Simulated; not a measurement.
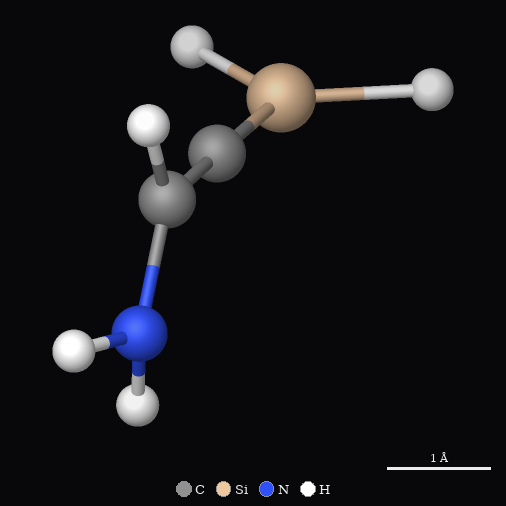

The picture comes from a calculation with the program.

The picture shows a molecular structure as a ball-and-stick model. Every bond is drawn as one stick, whatever its order.

> What is the molecular formula?

C2H5NSi, 9 atoms: 2 carbon, 5 hydrogen, 1 nitrogen and 1 silicon.

> How many bonds of each kind are drawn?

2 Si–H, 2 N–H, 1 C–C, 1 C–Si, 1 C–N, 1 C–H. Sticks follow a distance rule.

Timing: the run behind this (9 atoms in its input) took 8.5 s of wall time on 2 threads of Intel Xeon 6975P-C. The host was shared with other jobs. The program was a development build.
